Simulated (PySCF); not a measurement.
# H2P···CF3: magnetic exchange

What do calculations give for the magnetic exchange of H2P···CF3?

Computed with PySCF 2.14.0 and routines of our own; the level stands in each step. Atoms count from 0.

## 1. The system as given

7 atoms, charge 0, high-spin multiplicity 3; geometry from: GFN2-xTB fragments, placed rigidly.

The system (radical pair): H2P···CF3. The radical centres are 3.75 Å apart, tilted by 45 degrees; the spin sites are atoms 0, 1, 2 (1 unpaired) and atoms 3, 4, 5, 6 (1 unpaired).

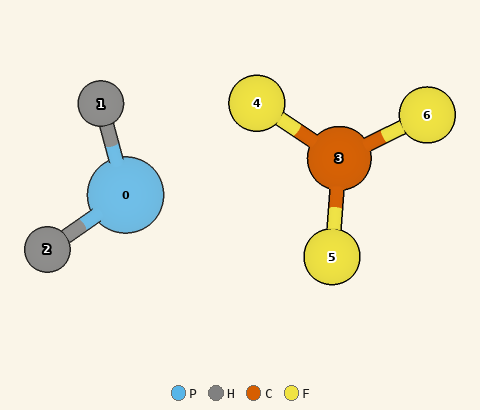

The starting geometry (phosphorus blue, hydrogen grey, carbon orange, fluorine yellow).

## 2. Magnetic exchange: CASSCF and SC-NEVPT2/def2-SVP (2,2)

What the job is given:

```
{"job": {"kind": "cas", "basis": "def2-SVP", "active": "magnetic", "zfs": true}, "charge": 0, "high_spin_multiplicity": 3, "spin_sites": [[[0, 1, 2], 1], [[3, 4, 5, 6], 1]]}
P     -0.799900    -0.392300    -2.101300
H      0.196100     0.580000    -2.101300
H     -1.796400     0.579900    -2.101300
C      0.600100    -0.392300     1.375700
F      0.901700     0.743500     0.774200
F     -0.614500    -0.374700     1.892300
F      1.513000    -0.744100     2.261800
```

With the program's defaults for keys left out, this is: CASSCF and SC-NEVPT2/def2-SVP spin states, gas phase.

Run with:

```bash
$ OMP_NUM_THREADS=1 python exch_run.py task.json out
```

This one command runs all jobs of the session in turn.

Log:

```text
start orbitals: natural orbitals of the high-spin HF determinant (converged)
active space: 2 electrons in 2 orbitals, 24 closed; orbitals optimised for multiplicities 3 1
macro   0  E = -677.6158736059  dE =  0.000e+00  |g| = 2.070e-02
macro   1  E = -677.6159897379  dE = -1.161e-04  |g| = 7.350e-03
macro   2  E = -677.6160051947  dE = -1.546e-05  |g| = 2.323e-03
macro   3  E = -677.6160059234  dE = -7.287e-07  |g| = 1.218e-03
macro   4  E = -677.6160060563  dE = -1.330e-07  |g| = 2.746e-04
macro   5  E = -677.6160060717  dE = -1.542e-08  |g| = 1.177e-04
CASSCF converged, mean energy = -677.6160060717
2S+1 = 3  root 0  E(CAS) = -677.61544828  E(NEVPT2) = -678.38503390  occupations 1.000 1.000
2S+1 = 1  root 0  E(CAS) = -677.61656387  E(NEVPT2) = -678.38628415  occupations 1.136 0.864
2S+1 = 1  root 1  E(CAS) = -677.25259774  E(NEVPT2) = -678.15942476  occupations 1.998 0.002
2S+1 = 1  root 2  E(CAS) = -677.21464617  E(NEVPT2) = -678.14339487  occupations 1.998 0.002
D(spin-spin) = -0.0726 cm-1, E/D = 0.004
D(spin-orbit) = 0.0001 cm-1, D(total) = -0.0727 cm-1, E/D = 0.004
```

Wall time 3.3 s (1 thread of Arm Neoverse N1, shared host).

From this job:

```tsv
quantity	value
J (CASSCF)	-122 cm⁻¹
J (NEVPT2)	-137 cm⁻¹
low less high spin (NEVPT2)	-0.8 kcal/mol
diradical index y0	0.86
zero-field D	-0.073 cm⁻¹
```

Mulliken spin populations of the high-spin state:

```tsv
atom	value (e)
P0	0.99
H1	0.00
H2	0.00
C3	0.91
F4	0.03
F5	0.03
F6	0.03
```

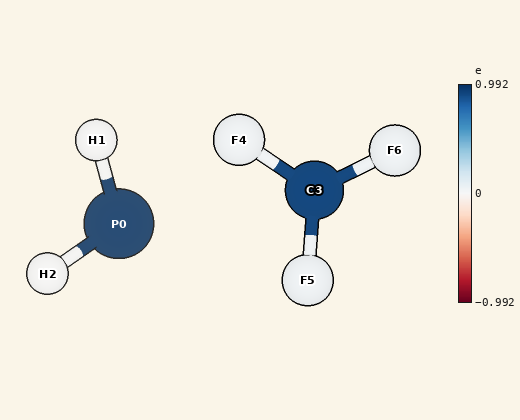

Mulliken spin populations of the high-spin state, as colours on the atoms.

## 3. Magnetic exchange: HF/def2-SVP

What the job is given:

```
{"job": {"kind": "bs", "xc": "HF", "basis": "def2-SVP", "rks": true}, "charge": 0, "high_spin_multiplicity": 3, "spin_sites": [[[0, 1, 2], 1], [[3, 4, 5, 6], 1]]}
P     -0.799900    -0.392300    -2.101300
H      0.196100     0.580000    -2.101300
H     -1.796400     0.579900    -2.101300
C      0.600100    -0.392300     1.375700
F      0.901700     0.743500     0.774200
F     -0.614500    -0.374700     1.892300
F      1.513000    -0.744100     2.261800
```

Method: HF/def2-SVP high-spin, broken-symmetry and restricted single points, gas phase.

Log:

```text
high-spin state, multiplicity 3
final grid: 68696 points
cycle   1  E = -677.4486680575  dE =  3.359e-01  |g| = 6.132e-01  |ddm| = 1.951e+00
cycle   2  E = -677.5802971258  dE = -1.316e-01  |g| = 3.294e-01  |ddm| = 7.056e-01
cycle   3  E = -677.6184118412  dE = -3.811e-02  |g| = 5.971e-02  |ddm| = 2.263e-01
cycle   4  E = -677.6213930345  dE = -2.981e-03  |g| = 2.101e-02  |ddm| = 9.655e-02
cycle   5  E = -677.6220076540  dE = -6.146e-04  |g| = 7.914e-03  |ddm| = 5.758e-02
cycle   6  E = -677.6221128496  dE = -1.052e-04  |g| = 3.128e-03  |ddm| = 2.349e-02
cycle   7  E = -677.6221293860  dE = -1.654e-05  |g| = 1.023e-03  |ddm| = 8.105e-03
cycle   8  E = -677.6221310446  dE = -1.659e-06  |g| = 3.204e-04  |ddm| = 2.384e-03
cycle   9  E = -677.6221311853  dE = -1.407e-07  |g| = 1.556e-04  |ddm| = 6.990e-04
cycle  10  E = -677.6221312246  dE = -3.933e-08  |g| = 6.942e-05  |ddm| = 3.381e-04
cycle  11  E = -677.6221312425  dE = -1.791e-08  |g| = 3.923e-05  |ddm| = 2.378e-04
cycle  12  E = -677.6221312515  dE = -8.941e-09  |g| = 1.942e-05  |ddm| = 2.004e-04
converged SCF energy = -677.6221312515

broken-symmetry state, M_S = 0, start: spins of the second site flipped
final grid: 68696 points
cycle   1  E = -677.6214724054  dE = -6.443e-03  |g| = 2.941e-02  |ddm| = 1.112e-01
cycle   2  E = -677.6223726886  dE = -9.003e-04  |g| = 1.283e-02  |ddm| = 4.438e-02
cycle   3  E = -677.6226056585  dE = -2.330e-04  |g| = 2.989e-03  |ddm| = 3.389e-02
cycle   4  E = -677.6226191533  dE = -1.349e-05  |g| = 1.306e-03  |ddm| = 7.990e-03
cycle   5  E = -677.6226208093  dE = -1.656e-06  |g| = 4.601e-04  |ddm| = 2.103e-03
cycle   6  E = -677.6226212399  dE = -4.306e-07  |g| = 1.955e-04  |ddm| = 1.122e-03
cycle   7  E = -677.6226213366  dE = -9.664e-08  |g| = 9.879e-05  |ddm| = 6.601e-04
cycle   8  E = -677.6226213678  dE = -3.124e-08  |g| = 3.025e-05  |ddm| = 5.448e-04
cycle   9  E = -677.6226213700  dE = -2.191e-09  |g| = 1.315e-05  |ddm| = 1.143e-04
converged SCF energy = -677.6226213700

<S^2> high spin = 2.0171, broken symmetry = 1.0127
E(HS) - E(BS) = 107.57 cm-1
J_noodleman = -107.57 cm-1
J_unprojected = -53.78 cm-1
J_yamaguchi = -107.10 cm-1

restricted closed-shell singlet
final grid: 68696 points
cycle   1  E = -677.0048546403  dE =  2.570e-01  |g| = 1.094e+00  |ddm| = 2.713e+00
cycle   2  E = -676.8656687181  dE =  1.392e-01  |g| = 1.405e+00  |ddm| = 3.190e+00
cycle   3  E = -677.4104648714  dE = -5.448e-01  |g| = 3.642e-01  |ddm| = 1.603e+00
cycle   4  E = -677.4683836128  dE = -5.792e-02  |g| = 7.622e-02  |ddm| = 7.382e-01
cycle   5  E = -677.4707549341  dE = -2.371e-03  |g| = 5.378e-02  |ddm| = 1.832e-01
cycle   6  E = -677.4717595808  dE = -1.005e-03  |g| = 2.874e-02  |ddm| = 8.237e-02
cycle   7  E = -677.4722944435  dE = -5.349e-04  |g| = 4.601e-03  |ddm| = 9.248e-02
cycle   8  E = -677.4723424061  dE = -4.796e-05  |g| = 2.510e-03  |ddm| = 2.298e-02
cycle   9  E = -677.4723488888  dE = -6.483e-06  |g| = 1.010e-03  |ddm| = 8.236e-03
cycle  10  E = -677.4723496338  dE = -7.450e-07  |g| = 2.496e-04  |ddm| = 3.009e-03
cycle  11  E = -677.4723496846  dE = -5.076e-08  |g| = 5.257e-05  |ddm| = 1.010e-03
cycle  12  E = -677.4723496865  dE = -1.917e-09  |g| = 1.299e-05  |ddm| = 1.518e-04
converged SCF energy = -677.4723496865
```

It took 1.9 s on 1 thread of Arm Neoverse N1, shared host.

From this job:

```tsv
quantity	value
J (Yamaguchi)	-107 cm⁻¹
low less high spin, projected	-0.6 kcal/mol
closed shell less high spin (no spin gap: the broken-symmetry state lies far lower)	94.0 kcal/mol
```

## 4. Magnetic exchange: TPSSh/def2-SVP

What the job is given:

```
{"job": {"kind": "bs", "xc": "TPSSh", "grid": 2, "basis": "def2-SVP", "rks": true}, "charge": 0, "high_spin_multiplicity": 3, "spin_sites": [[[0, 1, 2], 1], [[3, 4, 5, 6], 1]]}
P     -0.799900    -0.392300    -2.101300
H      0.196100     0.580000    -2.101300
H     -1.796400     0.579900    -2.101300
C      0.600100    -0.392300     1.375700
F      0.901700     0.743500     0.774200
F     -0.614500    -0.374700     1.892300
F      1.513000    -0.744100     2.261800
```

Level: TPSSh/def2-SVP high-spin, broken-symmetry and restricted single points, gas phase.

Log:

```text
high-spin state, multiplicity 3
final grid: 68696 points
cycle   1  E = -679.7051162169  dE = -2.080e-02  |g| = 1.333e-01  |ddm| = 3.387e-01
cycle   2  E = -679.6989747845  dE =  6.141e-03  |g| = 1.897e-01  |ddm| = 2.398e-01
cycle   3  E = -679.7119244346  dE = -1.295e-02  |g| = 1.802e-02  |ddm| = 1.271e-01
cycle   4  E = -679.7120290707  dE = -1.046e-04  |g| = 2.162e-03  |ddm| = 1.431e-02
cycle   5  E = -679.7120321294  dE = -3.059e-06  |g| = 5.097e-04  |ddm| = 3.325e-03
cycle   6  E = -679.7120323317  dE = -2.023e-07  |g| = 1.934e-04  |ddm| = 1.008e-03
cycle   7  E = -679.7120323521  dE = -2.039e-08  |g| = 1.399e-04  |ddm| = 3.523e-04
cycle   8  E = -679.7120323592  dE = -7.102e-09  |g| = 4.315e-05  |ddm| = 1.182e-04
converged SCF energy = -679.7120323592

broken-symmetry state, M_S = 0, start: spins of the second site flipped
final grid: 68696 points
cycle   1  E = -679.7129917551  dE = -3.979e-03  |g| = 9.072e-03  |ddm| = 1.463e-01
cycle   2  E = -679.7130848040  dE = -9.305e-05  |g| = 4.612e-03  |ddm| = 2.068e-02
cycle   3  E = -679.7130875929  dE = -2.789e-06  |g| = 5.091e-03  |ddm| = 6.988e-03
cycle   4  E = -679.7130968604  dE = -9.268e-06  |g| = 5.584e-04  |ddm| = 3.655e-03
cycle   5  E = -679.7130970498  dE = -1.894e-07  |g| = 2.182e-04  |ddm| = 9.409e-04
cycle   6  E = -679.7130970818  dE = -3.202e-08  |g| = 1.595e-04  |ddm| = 3.704e-04
cycle   7  E = -679.7130970922  dE = -1.040e-08  |g| = 3.094e-05  |ddm| = 1.368e-04
cycle   8  E = -679.7130970932  dE = -9.657e-10  |g| = 9.363e-06  |ddm| = 6.845e-05
converged SCF energy = -679.7130970932

<S^2> high spin = 2.0072, broken symmetry = 0.9868
E(HS) - E(BS) = 233.68 cm-1
J_noodleman = -233.68 cm-1
J_unprojected = -116.84 cm-1
J_yamaguchi = -229.01 cm-1

restricted closed-shell singlet
final grid: 68696 points
cycle   1  E = -679.1444929309  dE =  3.988e-01  |g| = 1.054e+00  |ddm| = 2.458e+00
cycle   2  E = -668.4092261906  dE =  1.074e+01  |g| = 4.006e+00  |ddm| = 6.506e+00
cycle   3  E = -679.3076617287  dE = -1.090e+01  |g| = 7.511e-01  |ddm| = 5.949e+00
cycle   4  E = -679.3781774381  dE = -7.052e-02  |g| = 6.194e-01  |ddm| = 2.744e+00
cycle   5  E = -679.3458569582  dE =  3.232e-02  |g| = 6.746e-01  |ddm| = 2.606e+00
cycle   6  E = -679.3659742631  dE = -2.012e-02  |g| = 6.385e-01  |ddm| = 1.146e-01
cycle   7  E = -679.3805395389  dE = -1.457e-02  |g| = 6.228e-01  |ddm| = 7.130e-02
cycle   8  E = -679.3505029278  dE =  3.004e-02  |g| = 6.706e-01  |ddm| = 1.303e-01
cycle   9  E = -679.3164741788  dE =  3.403e-02  |g| = 7.236e-01  |ddm| = 1.664e-01
cycle  10  E = -679.4017637547  dE = -8.529e-02  |g| = 5.822e-01  |ddm| = 2.606e+00
cycle  11  E = -679.4001373791  dE =  1.626e-03  |g| = 5.904e-01  |ddm| = 6.129e-02
cycle  12  E = -679.3854209036  dE =  1.472e-02  |g| = 6.151e-01  |ddm| = 8.885e-02
cycle  13  E = -679.4552241232  dE = -6.980e-02  |g| = 5.380e-01  |ddm| = 3.373e-01
cycle  14  E = -679.4620268063  dE = -6.803e-03  |g| = 5.429e-01  |ddm| = 1.085e-01
cycle  15  E = -679.4476599984  dE =  1.437e-02  |g| = 5.599e-01  |ddm| = 7.725e-02
cycle  16  E = -679.4190466006  dE =  2.861e-02  |g| = 5.984e-01  |ddm| = 1.323e-01
cycle  17  E = -679.4531457306  dE = -3.410e-02  |g| = 5.494e-01  |ddm| = 2.369e+00
cycle  18  E = -679.6671491909  dE = -2.140e-01  |g| = 8.085e-02  |ddm| = 1.175e+00
cycle  19  E = -679.6700696387  dE = -2.920e-03  |g| = 3.178e-02  |ddm| = 2.028e-01
cycle  20  E = -679.6691389557  dE =  9.307e-04  |g| = 5.275e-02  |ddm| = 4.740e-02
cycle  21  E = -679.6678632662  dE =  1.276e-03  |g| = 7.349e-02  |ddm| = 3.755e-02
cycle  22  E = -679.6702290026  dE = -2.366e-03  |g| = 2.265e-02  |ddm| = 9.068e-02
cycle  23  E = -679.6704628230  dE = -2.338e-04  |g| = 3.368e-03  |ddm| = 3.396e-02
cycle  24  E = -679.6704647321  dE = -1.909e-06  |g| = 2.264e-03  |ddm| = 1.814e-03
cycle  25  E = -679.6704670542  dE = -2.322e-06  |g| = 6.005e-04  |ddm| = 3.006e-03
cycle  26  E = -679.6704672183  dE = -1.642e-07  |g| = 6.612e-05  |ddm| = 1.132e-03
cycle  27  E = -679.6704672202  dE = -1.853e-09  |g| = 2.139e-05  |ddm| = 1.520e-04
converged SCF energy = -679.6704672202
```

Wall time 30 s (1 thread of Arm Neoverse N1, shared host); peak memory 0.38 GiB.

In short:

```tsv
quantity	value
J (Yamaguchi)	-229 cm⁻¹
low less high spin, projected	-1.3 kcal/mol
closed shell less high spin (no spin gap: the broken-symmetry state lies far lower)	26.1 kcal/mol
```

[end of part 1 of 2]
